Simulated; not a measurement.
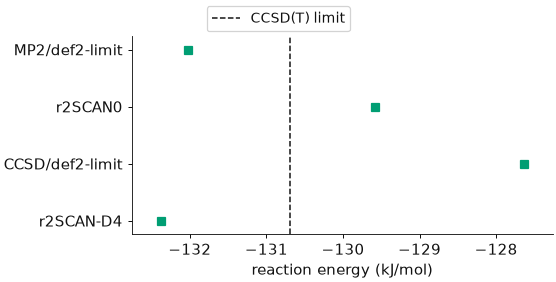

Electronic reaction energy of C₂H₈BN (BCCN) → C₂H₈BN (BN(C)C) (SMILES in brackets) at several levels (functionals in def2-TZVPP unless a basis is named), isolated molecules at PBE0-D4 triple-zeta geometries, minima by their frequencies, no zero-point or thermal terms. The line is frozen-core CCSD(T) at the basis limit (MP2 extrapolated from triple and quadruple zeta, plus CCSD(T) less MP2 in a smaller set). No dispersion term is added to r2SCAN0.

**What range do the values span, the line included?**

From −132.4 kJ/mol (r2SCAN-D4) to −127.6 kJ/mol (CCSD/def2-limit).

**Give the values.**

| level | kJ/mol | less CCSD(T) limit |
| --- | --- | --- |
| MP2/def2-limit | −132.0 | −1.3 |
| r2SCAN0 | −129.6 | 1.1 |
| CCSD/def2-limit | −127.6 | 3.1 |
| r2SCAN-D4 | −132.4 | −1.7 |
| CCSD(T) limit | −130.7 | 0.0 |

Caveats: one conformer of each flexible molecule.
